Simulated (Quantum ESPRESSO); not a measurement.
# Band gap under strain: 1T-HfS₂ monolayer

Runs of 1T-HfS₂ monolayer, by PBE in Quantum ESPRESSO; each point is a run of its own. Spin–orbit coupling is left out.

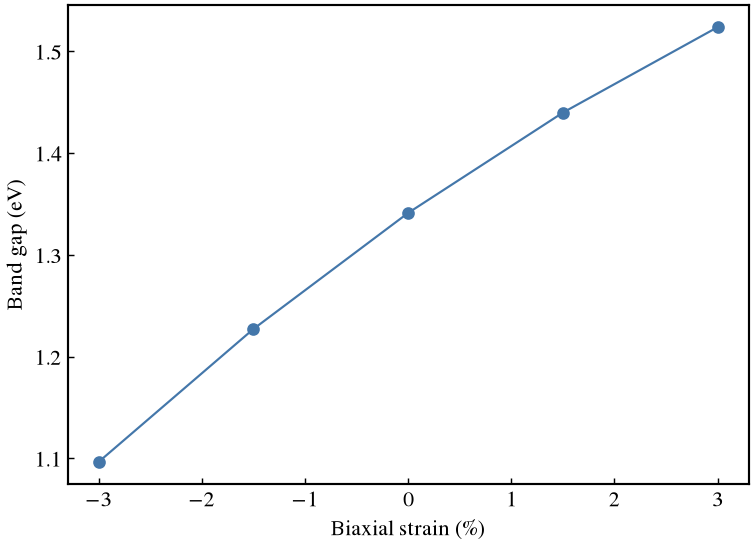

The gap is 1.34 eV in the starting cell, from which the strain counts, 1.10 eV at −3 % and 1.52 eV at +3 %. The gaps are taken between the mesh's k-points, so a finer mesh can make them a little smaller.

| Biaxial strain (%) | Band gap (eV) |
| --- | --- |
| −3 | 1.10 |
| −1.5 | 1.23 |
| 0 | 1.34 |
| 1.5 | 1.44 |
| 3 | 1.52 |

Values given without a source come from calculations.

Run time: 4 min on 2 MPI ranks of AMD EPYC 9R45 (Zen 5), shared host (Quantum ESPRESSO, whole script of 5 runs, PBE, HfS2, k-mesh 12×12×1, cutoff 40 Ry).

[This study's Quantum ESPRESSO runs used version 7.5.]
